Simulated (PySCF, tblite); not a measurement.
# C₇H₅F₃: changes of charge

Aim: compute the changes of charge of C₇H₅F₃ (`FC(F)(F)c1ccccc1`).

Programs: tblite 0.8.0 and PySCF 2.14.0, with routines of our own; each step states its level. All values are computed. Atoms count from 0.

### 1 The starting structure

15 atoms, charge 0, multiplicity 1; geometry from: start built from the parent or by distance geometry.

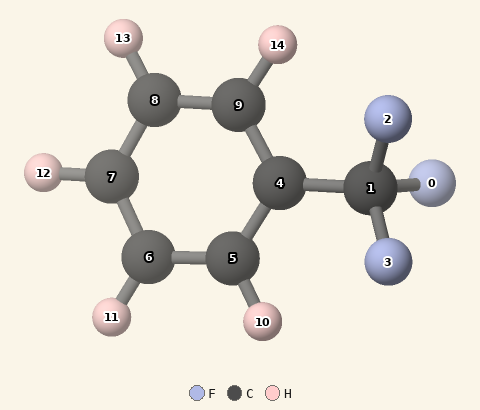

The starting geometry (fluorine light blue, carbon dark grey, hydrogen pink).

### 2 Relaxing the molecule with GFN2-xTB

What the job is given:

```
{"job": {"kind": "relax", "xc": "GFN2-xTB", "basis": "xTB"}, "charge": 0, "multiplicity": 1}
F      2.738300     0.454000    -1.167500
C      2.150200     0.029700    -0.017300
F      2.628000     0.888000     1.003900
F      2.705800    -1.192200     0.276600
C      0.687900     0.016800     0.012300
C     -0.006900    -1.146300    -0.290900
C     -1.372800    -1.198800    -0.311900
C     -2.044400    -0.033000    -0.017800
C     -1.430000     1.150200     0.266900
C     -0.062500     1.149800     0.276700
H      0.545500    -2.064000    -0.508000
H     -1.903500    -2.133000    -0.524900
H     -3.151300    -0.037400    -0.009000
H     -2.001100     2.045700     0.472200
H      0.507900     2.086400     0.494800
```

Launch:

```console
$ OMP_NUM_THREADS=1 python redox_run.py task.json out
```

The driver reads the jobs from task.json and runs them one after another.

Output:

```text
step      E/eV     max force
  0    -863.19218    2.612
  1    -863.41284    0.717
  2    -863.44344    0.439
  3    -863.45496    0.263
  4    -863.46015    0.177
  5    -863.46194    0.106
  6    -863.46292    0.089
  7    -863.46393    0.082
  8    -863.46457    0.060
  9    -863.46491    0.047
 10    -863.46511    0.035
 11    -863.46527    0.036
 12    -863.46540    0.025
 13    -863.46550    0.027
 14    -863.46561    0.029
 15    -863.46573    0.033
 16    -863.46586    0.030
 17    -863.46599    0.034
 18    -863.46612    0.035
 19    -863.46625    0.034
 20    -863.46636    0.030
 21    -863.46644    0.019
 22    -863.46649    0.019
 23    -863.46655    0.019
 24    -863.46661    0.022
 25    -863.46667    0.022
 26    -863.46672    0.017
 27    -863.46676    0.022
 28    -863.46681    0.022
 29    -863.46685    0.017
 30    -863.46688    0.011
 31    -863.46689    0.008
```

Step by step:

```tsv
step	energy from step 0 (eV)	largest force (eV/Å)
0	0.0000	2.6120
1	-0.2207	0.7175
2	-0.2513	0.4388
3	-0.2628	0.2630
4	-0.2680	0.1771
5	-0.2698	0.1057
6	-0.2707	0.0894
7	-0.2717	0.0817
8	-0.2724	0.0597
9	-0.2727	0.0469
10	-0.2729	0.0354
11	-0.2731	0.0361
12	-0.2732	0.0252
13	-0.2733	0.0273
14	-0.2734	0.0286
15	-0.2736	0.0333
16	-0.2737	0.0300
17	-0.2738	0.0344
18	-0.2739	0.0345
19	-0.2741	0.0339
20	-0.2742	0.0304
21	-0.2743	0.0191
22	-0.2743	0.0192
23	-0.2744	0.0190
24	-0.2744	0.0222
25	-0.2745	0.0222
26	-0.2745	0.0172
27	-0.2746	0.0215
28	-0.2746	0.0220
29	-0.2747	0.0171
30	-0.2747	0.0114
31	-0.2747	0.0084
```

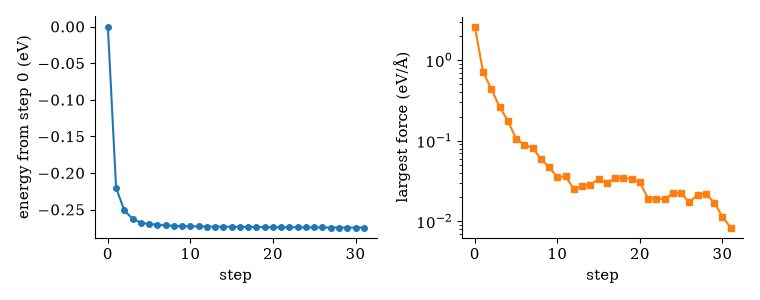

Energy and force, step by step.

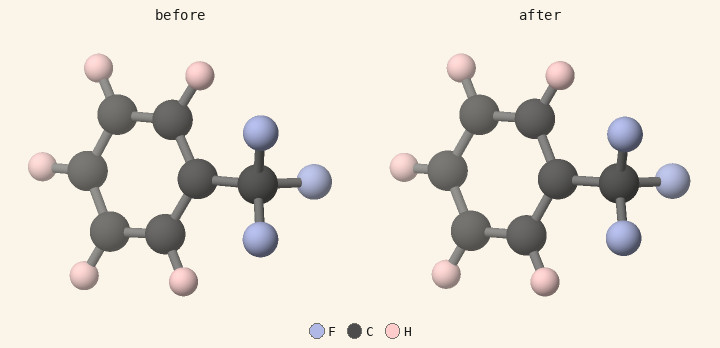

Before and after, at one scale.

Close pairs (by a distance rule), those that changed most:

```tsv
bond	before (Å)	after (Å)	change (Å)
C1–F2	1.417	1.343	-0.074
C1–C4	1.463	1.502	+0.039
C9–H14	1.118	1.079	-0.039
C1–F3	1.374	1.341	-0.033
C7–H12	1.107	1.080	-0.027
C7–C8	1.363	1.385	+0.022
C5–C6	1.367	1.384	+0.017
C6–H11	1.095	1.079	-0.016
```

The end geometry stands in the next job.

### 3 Harmonic vibrations with GFN2-xTB

What the job is given:

```
{"job": {"kind": "ir", "xc": "GFN2-xTB", "basis": "xTB"}, "charge": 0, "multiplicity": 1}
F      2.666289     0.458174    -1.157510
C      2.170180     0.037531     0.024729
F      2.668415     0.873264     0.950630
F      2.726326    -1.161204     0.255401
C      0.668854     0.000883     0.023662
C      0.003125    -1.179180    -0.277920
C     -1.380342    -1.189664    -0.303374
C     -2.090162    -0.031673    -0.032391
C     -1.419781     1.144326     0.261681
C     -0.037003     1.166929     0.289372
H      0.565247    -2.077189    -0.483089
H     -1.903335    -2.104685    -0.534823
H     -3.169505    -0.045414    -0.049972
H     -1.972796     2.047074     0.469947
H      0.495659     2.076807     0.519834
```

Output:

```text
mode    cm-1     km/mol
  1       4.6      0.07
  2     118.5      0.70
  3     175.9      1.41
  4     289.6      0.65
  5     325.8      9.39
  6     364.6      1.96
  7     369.0      2.00
  8     439.4      3.74
  9     519.0      2.47
 10     551.0      8.73
 11     588.0      0.06
 12     602.1     32.26
 13     669.3     10.53
 14     738.4      0.15
 15     763.5     35.18
 16     877.6      0.03
 17     908.7      1.18
 18     929.3      0.04
 19     936.2      0.08
 20     967.7     27.62
 21    1028.6    313.96
 22    1062.9    220.25
 23    1070.2    112.02
 24    1084.6     16.49
 25    1128.1     13.02
 26    1181.5      0.03
 27    1196.4      7.01
 28    1256.1    161.70
 29    1281.1      1.19
 30    1324.7      0.53
 31    1436.2      3.86
 32    1469.3      3.63
 33    1594.7      0.31
 34    1597.3      2.69
 35    3088.4      2.35
 36    3094.9      3.47
 37    3099.2     21.92
 38    3105.5     35.03
 39    3107.7      9.05
ZPE 265.246  H(298)-E 289.677  G(298)-E 175.663 kJ/mol  S 382.41 J/(mol K)
```

Which atoms move in the most intense modes:

```tsv
cm⁻¹	km/mol	atoms
602	32.3	F0 14 %, F2 14 %, F3 14 %, C4 12 %
764	35.2	H12 19 %, C4 18 %, H13 15 %, H11 15 %
968	27.6	C9 21 %, C5 21 %, C7 15 %
1029	314.0	C1 73 %, F0 18 %
1063	220.2	C1 66 %, F2 15 %
1070	112.0	C1 30 %, C9 11 %, F3 11 %
1256	161.7	C1 37 %, C4 31 %
3106	35.0	H10 31 %, H14 26 %, H13 22 %, H11 13 %
```

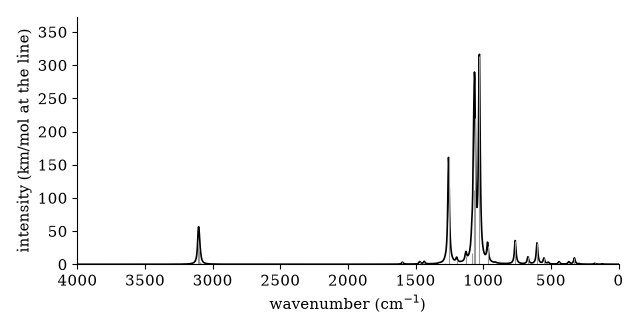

The infrared spectrum from these modes, unscaled. Lines are broadened to a width of 14 cm⁻¹ (Lorentzian).

### 4 Relaxing the molecule at PBE0-D3(BJ)/ma-def2-SVP

Settings changed since step 3:

```diff
@@ -1,2 +1,2 @@
-{"job": {"kind": "ir", "xc": "GFN2-xTB", "basis": "xTB"}, "charge": 0, "multiplicity": 1}
+{"job": {"xc": "PBE0", "basis": "ma-def2-SVP", "d3": "d3bj", "grid": 1, "kind": "geom"}, "charge": 0, "multiplicity": 1}
 F      2.666289     0.458174    -1.157510
```

Output:

```text
step   0  E = -568.30738100  max force = 0.012938
step   1  E = -568.30855393  max force = 0.005120
step   2  E = -568.30869149  max force = 0.002249
step   3  E = -568.30815468  max force = 0.012211
step   4  E = -568.30849205  max force = 0.007307
step   5  E = -568.30874871  max force = 0.002213
step   6  E = -568.30868835  max force = 0.001663
step   7  E = -568.30875297  max force = 0.000903
step   8  E = -568.30873110  max force = 0.000227
step   9  E = -568.30875729  max force = 0.000177
optimisation converged
```

Run time: 2.7 min. Hardware: 1 thread of Arm Neoverse V2, shared host; peak memory 0.79 GiB.

Along the way: (the energy doesn't fall at every step)

```tsv
step	energy from step 0 (eV)	largest force component (eV/Å)
0	0.0000	0.6653
1	-0.0319	0.2633
2	-0.0357	0.1156
3	-0.0211	0.6279
4	-0.0302	0.3757
5	-0.0372	0.1138
6	-0.0356	0.0855
7	-0.0373	0.0464
8	-0.0367	0.0117
9	-0.0375	0.0091
```

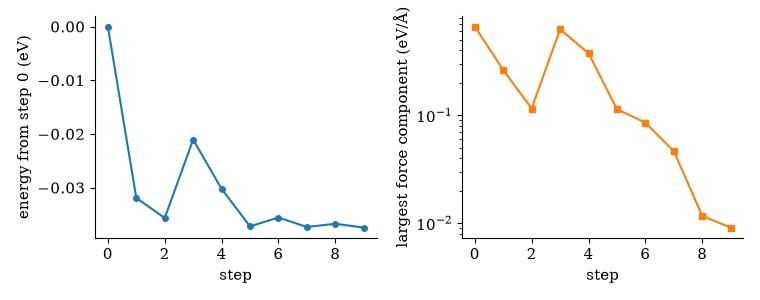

Energy and largest force along the relaxation.

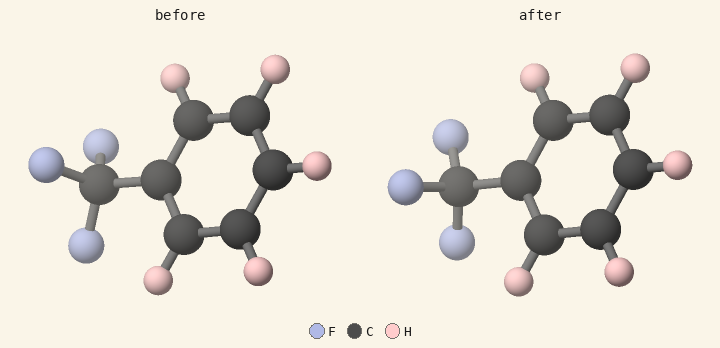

Before and after, at one scale.

Distances of close pairs at the start and the end, largest changes first:

```tsv
bond	before (Å)	after (Å)	change (Å)
C8–H13	1.079	1.092	+0.013
C6–H11	1.079	1.092	+0.013
C7–H12	1.080	1.093	+0.013
C5–H10	1.079	1.092	+0.013
C9–H14	1.079	1.091	+0.012
C8–C9	1.383	1.394	+0.011
C6–C7	1.385	1.395	+0.010
C4–C5	1.388	1.397	+0.009
```

The next job starts from the end point, and lists it.

```tsv
at the end point	value
point group (found at 0.08 Å tolerance)	C1
rotational constants (GHz, main isotopes)	2.853, 0.946, 0.810
dipole moment (D)	3.00
```

### 5 Single point (C₇H₅F₃): B3LYP-D3(BJ)/ma-def2-SVP

Geometry: PBE0-D3(BJ)/ma-def2-SVP.

What the job is given:

```
{"job": {"kind": "sp", "xc": "B3LYP", "basis": "ma-def2-SVP", "d3": "d3bj", "grid": 2}, "charge": 0, "multiplicity": 1}
F      2.664488     0.014638    -1.237788
C      2.187370     0.010374     0.018357
F      2.701496     1.079920     0.634682
F      2.693394    -1.077280     0.616268
C      0.683366     0.009591     0.033705
C      0.003032    -1.172776    -0.267962
C     -1.388560    -1.178592    -0.301631
C     -2.099341    -0.007342    -0.036843
C     -1.417077     1.170607     0.262355
C     -0.023438     1.182803     0.297244
H      0.563963    -2.087421    -0.471426
H     -1.921638    -2.103134    -0.534197
H     -3.191609    -0.014435    -0.062161
H     -1.971947     2.087679     0.472337
H      0.516027     2.101383     0.534015
```

Output:

```text
coarse grid: 13960 points
cycle   1  E = -568.6896836352  dE =  1.643e+00  |g| = 8.719e-01  |ddm| = 1.072e+01
cycle   2  E = -568.5185590271  dE =  1.711e-01  |g| = 1.351e+00  |ddm| = 3.094e+00
cycle   3  E = -568.8292895044  dE = -3.107e-01  |g| = 1.038e-01  |ddm| = 1.896e+00
cycle   4  E = -568.8309297118  dE = -1.640e-03  |g| = 6.819e-02  |ddm| = 3.080e-01
cycle   5  E = -568.8321744958  dE = -1.245e-03  |g| = 1.576e-02  |ddm| = 1.362e-01
cycle   6  E = -568.8322365555  dE = -6.206e-05  |g| = 3.869e-03  |ddm| = 3.514e-02
cycle   7  E = -568.8322404080  dE = -3.852e-06  |g| = 4.515e-04  |ddm| = 1.118e-02
final grid: 140128 points
cycle   8  E = -568.9195925930  dE = -4.365e-05  |g| = 5.512e-03  |ddm| = 3.711e-01
cycle   9  E = -568.9195879676  dE =  4.625e-06  |g| = 7.513e-03  |ddm| = 2.400e-02
cycle  10  E = -568.9195993591  dE = -1.139e-05  |g| = 5.452e-04  |ddm| = 1.335e-02
cycle  11  E = -568.9195994131  dE = -5.401e-08  |g| = 1.986e-04  |ddm| = 1.320e-03
cycle  12  E = -568.9195994207  dE = -7.570e-09  |g| = 8.364e-05  |ddm| = 5.474e-04
converged SCF energy = -568.9195994207
```

Run time: 11 s. Hardware: 1 thread of Arm Neoverse V2, shared host; peak memory 0.69 GiB.

### 6 Single point (C7H5F3+ (doublet)): B3LYP-D3(BJ)/ma-def2-SVP

Geometry: PBE0-D3(BJ)/ma-def2-SVP, that of another charge or spin state.

Settings changed since step 5:

```diff
@@ -1,2 +1,2 @@
-{"job": {"kind": "sp", "xc": "B3LYP", "basis": "ma-def2-SVP", "d3": "d3bj", "grid": 2}, "charge": 0, "multiplicity": 1}
+{"job": {"kind": "sp", "xc": "B3LYP", "basis": "ma-def2-SVP", "d3": "d3bj", "grid": 2}, "charge": 1, "multiplicity": 2}
 F      2.664488     0.014638    -1.237788
```

Output:

```text
final grid: 140128 points
cycle   1  E = -568.5574646134  dE =  7.276e-12  |g| = 1.519e-05  |ddm| = 3.981e-05
converged SCF energy = -568.5574646134
```

Run time: 1.8 min. Hardware: 1 thread of Arm Neoverse V2, shared host; peak memory 0.78 GiB.

### 7 Geometry optimisation with GFN2-xTB

This step treats C₇H₅F₃+ (doublet), labelled `FC(F)(F)[C]1C=CC=C[CH+]1` (the label fixes atoms and charge, not where charge and spin sit).

What the job is given:

```
{"job": {"kind": "relax", "xc": "GFN2-xTB", "basis": "xTB"}, "charge": 1, "multiplicity": 2}
F      2.680700     0.008500    -1.243100
C      2.176600     0.019000    -0.004700
F      2.718900     1.072300     0.637900
F      2.690900    -1.062700     0.595700
C      0.680100     0.005800     0.045000
C     -0.008000    -1.174500    -0.276700
C     -1.388100    -1.172800    -0.312600
C     -2.087900     0.001700    -0.031800
C     -1.408100     1.163800     0.261100
C     -0.032800     1.180100     0.302500
H      0.557000    -2.091400    -0.478300
H     -1.930100    -2.109800    -0.534300
H     -3.202800    -0.012100    -0.045600
H     -1.964500     2.085800     0.463500
H      0.508600     2.118300     0.534500
```

Output:

```text
step      E/eV     max force
  0    -848.38789    1.963
  1    -848.49567    0.550
  2    -848.51387    0.389
  3    -848.52117    0.185
  4    -848.52707    0.199
  5    -848.53327    0.219
  6    -848.54635    0.456
  7    -848.55877    0.501
  8    -848.58827    0.537
  9    -848.60596    0.352
 10    -848.61459    0.218
 11    -848.61872    0.167
 12    -848.62219    0.121
 13    -848.62533    0.142
 14    -848.62890    0.171
 15    -848.63185    0.128
 16    -848.63412    0.112
 17    -848.63587    0.094
 18    -848.63732    0.091
 19    -848.63839    0.076
 20    -848.63919    0.069
 21    -848.63991    0.065
 22    -848.64050    0.060
 23    -848.64090    0.044
 24    -848.64118    0.037
 25    -848.64144    0.040
 26    -848.64170    0.048
 27    -848.64190    0.037
 28    -848.64204    0.026
 29    -848.64215    0.024
 30    -848.64228    0.027
 31    -848.64241    0.033
 32    -848.64252    0.026
 33    -848.64262    0.024
 34    -848.64270    0.019
 35    -848.64274    0.013
 36    -848.64276    0.013
 37    -848.64277    0.011
 38    -848.64279    0.014
 39    -848.64282    0.016
 40    -848.64284    0.016
 41    -848.64288    0.014
 42    -848.64292    0.017
 43    -848.64298    0.021
 44    -848.64303    0.019
 45    -848.64307    0.019
 46    -848.64313    0.019
 47    -848.64320    0.024
 48    -848.64329    0.025
 49    -848.64335    0.018
 50    -848.64338    0.013
 51    -848.64340    0.011
 52    -848.64342    0.014
 53    -848.64345    0.017
 54    -848.64348    0.015
 55    -848.64352    0.013
 56    -848.64355    0.017
 57    -848.64359    0.020
 58    -848.64365    0.022
 59    -848.64372    0.023
 60    -848.64380    0.023
 61    -848.64388    0.022
 62    -848.64395    0.019
 63    -848.64400    0.018
 64    -848.64403    0.014
 65    -848.64406    0.013
 66    -848.64409    0.020
 67    -848.64413    0.023
 68    -848.64420    0.031
 69    -848.64432    0.030
 70    -848.64449    0.035
 71    -848.64470    0.030
 72    -848.64491    0.033
 73    -848.64502    0.050
 74    -848.64495    0.086
 75    -848.64520    0.027
 76    -848.64528    0.023
 77    -848.64549    0.036
 78    -848.64553    0.009
```

The steps of the relaxation: (not every step is listed)

```tsv
step	energy from step 0 (eV)	largest force (eV/Å)
0	0.0000	1.9628
1	-0.1078	0.5498
2	-0.1260	0.3895
3	-0.1333	0.1850
4	-0.1392	0.1989
5	-0.1454	0.2191
6	-0.1585	0.4560
7	-0.1709	0.5015
8	-0.2004	0.5370
14	-0.2410	0.1711
20	-0.2513	0.0691
26	-0.2538	0.0475
32	-0.2546	0.0261
38	-0.2549	0.0137
44	-0.2551	0.0187
50	-0.2555	0.0132
56	-0.2557	0.0167
62	-0.2561	0.0193
68	-0.2563	0.0306
73	-0.2571	0.0503
74	-0.2571	0.0858
75	-0.2573	0.0275
76	-0.2574	0.0234
77	-0.2576	0.0356
78	-0.2576	0.0093
```

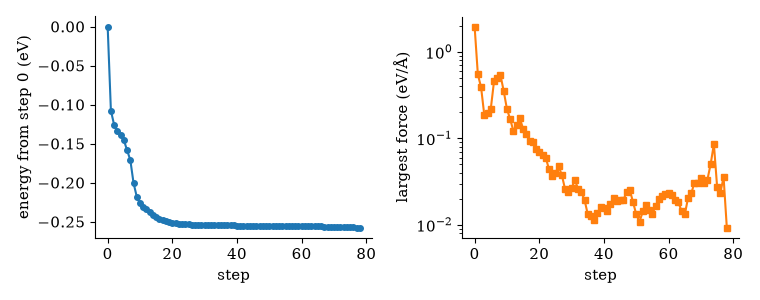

Energy and largest force along the relaxation.

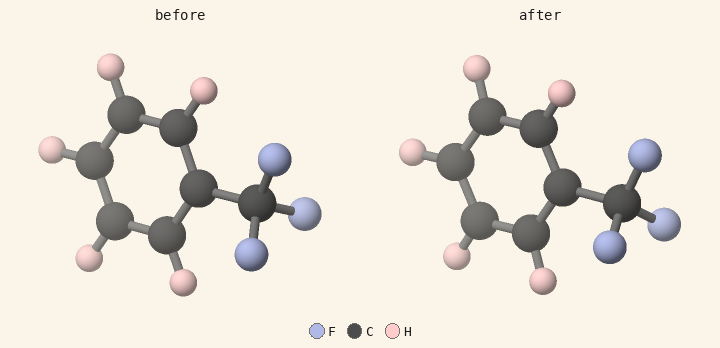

The geometry before (left) and after (right).

Close pairs (by a distance rule), those that changed most:

```tsv
bond	before (Å)	after (Å)	change (Å)
C1–C4	1.497	1.535	+0.038
C7–H12	1.115	1.084	-0.031
C1–F2	1.348	1.322	-0.026
C9–H14	1.108	1.082	-0.026
C6–H11	1.105	1.081	-0.024
C8–C9	1.376	1.394	+0.018
C4–C9	1.398	1.385	-0.013
C7–C8	1.378	1.390	+0.012
```

The next job starts from the end point, and lists it.

### 8 Infrared spectrum with GFN2-xTB

What the job is given:

```
{"job": {"kind": "ir", "xc": "GFN2-xTB", "basis": "xTB"}, "charge": 1, "multiplicity": 2}
F      2.658158    -0.229245    -1.252370
C      2.214001     0.037731    -0.030359
F      2.719436     1.194354     0.362765
F      2.654618    -0.919695     0.788626
C      0.678921     0.036945     0.005039
C     -0.018494    -1.125434    -0.330185
C     -1.405609    -1.154092    -0.419860
C     -2.102613    -0.032259     0.004882
C     -1.398401     1.122271     0.326416
C     -0.008644     1.160901     0.431674
H      0.521647    -2.068760    -0.397573
H     -1.932198    -2.046975    -0.724903
H     -3.184783    -0.065376     0.049312
H     -1.931153     2.072557     0.357469
H      0.525812     2.049071     0.742197
```

Output:

```text
mode    cm-1     km/mol
  1      25.0      0.05
  2      98.6      3.34
  3     164.2      4.57
  4     243.5     41.26
  5     276.8      2.23
  6     335.7      8.83
  7     362.0     10.18
  8     400.4      4.37
  9     454.5      0.96
 10     514.5      4.34
 11     542.0     26.57
 12     579.2      3.03
 13     644.4     60.66
 14     652.4     84.59
 15     747.0     23.68
 16     794.3     21.51
 17     839.3     15.61
 18     876.1     36.46
 19     905.4     10.15
 20     915.2     13.15
 21    1023.4     62.36
 22    1035.0     89.65
 23    1058.9     84.97
 24    1069.2    193.60
 25    1096.8     45.78
 26    1120.4    165.15
 27    1131.7      8.68
 28    1157.5    403.37
 29    1199.9      2.18
 30    1307.7     23.07
 31    1348.8     27.80
 32    1373.3     16.43
 33    1395.8     12.56
 34    1442.6      2.67
 35    2959.4    215.82
 36    2973.0     79.83
 37    3033.6     69.30
 38    3064.7     44.69
 39    3082.1     69.79
ZPE 252.678  H(298)-E 278.383  G(298)-E 162.227 kJ/mol  S 389.59 J/(mol K)
```

Which atoms move in the most intense modes:

```tsv
cm⁻¹	km/mol	atoms
652	84.6	H12 15 %, C1 13 %, F3 12 %, F2 11 %
1035	89.7	C1 31 %, H13 15 %, H10 13 %, F3 11 %
1059	85.0	H12 20 %, C1 16 %, H14 16 %
1069	193.6	C1 51 %, F0 10 %, H10 10 %
1120	165.2	C1 57 %, H10 12 %
1158	403.4	C1 43 %, C4 22 %
2959	215.8	H13 90 %
2973	79.8	H10 91 %
```

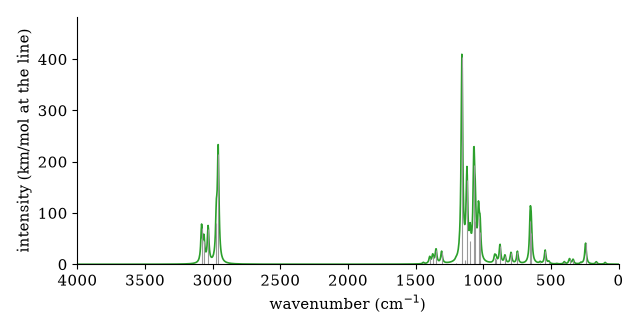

The infrared spectrum from these modes, unscaled. Lines are broadened to a width of 14 cm⁻¹ (Lorentzian).

(Part 1 of 2 ends here.)
